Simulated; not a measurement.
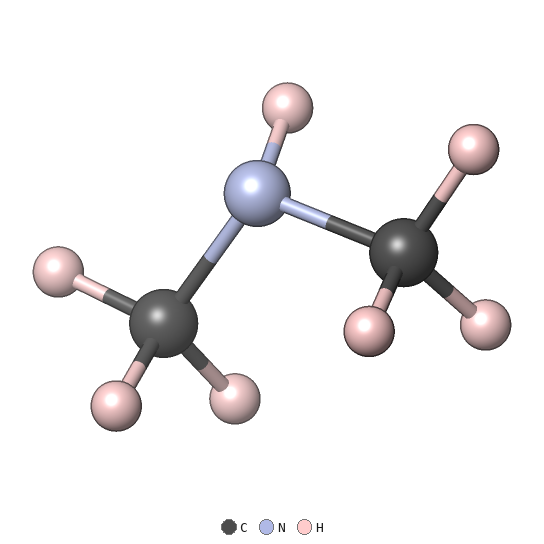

Ball-and-stick drawing of a structure. Every bond is drawn as one stick, whatever its order.

The computed structure is the end point of a PBE0-D4/def2-TZVP optimisation. No frequency run is at hand to confirm it as a minimum.

> Which formula does it have?

C2H7N, 10 atoms: 2 carbon, 7 hydrogen and 1 nitrogen.

> Give a SMILES string for it.

CNC

Cost: the PBE0-D4/def2-TZVP relaxation behind this (10 atoms in its input) took 15 s on 2 threads of Arm Neoverse V1. The host was shared, so the time is rough. The program was a development build.
